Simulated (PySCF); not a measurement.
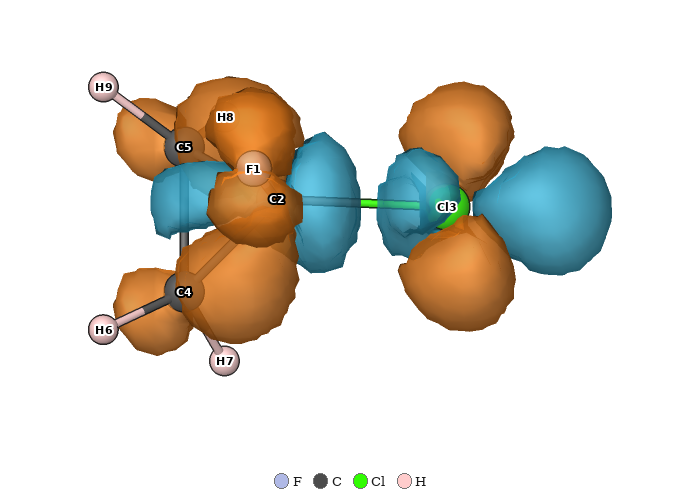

C₃H₄ClF, SMILES `FC1(Cl)CC1`. Unrelaxed difference density of S₁ less the ground state (full linear response singlet states), ±0.03 e/Å³; light blue: gain, orange: loss.

Computed with PySCF, PBE/def2-SVPD, geometry: GFN2-xTB. No frequency check shows the geometry to be a minimum. GFN2-xTB bond lengths at metals and heavier atoms can be off by up to 0.1 Å and shapes distorted, which carries into these values.

### How does the charge move on excitation?

0.67 e is displaced in all, of which about 0.2 e passes between atoms: F1 (0.09 e) and C4 and C5 (0.07 e each) lose electrons and Cl3 (0.10 e) and C2 (0.05 e) gain them. The state: 6.26 eV (198 nm), f = 0.000 (very weak), partly diffuse acceptor orbital; the leading pair carries 100 %; hole on Cl3 (37 %), C2 (18 %) and C4 and C5 (13 % each), electron on Cl3 (48 %), C2 (23 %) and C4 and C5 (6 % each) (atom shares of so diffuse an orbital are rough); their centroids lie 0.6 Å apart.

Timing: the PySCF run behind this (9 atoms in its input) took 3.1 min (wall time) on one thread of Arm Neoverse V1. The host was shared, so the time is rough.
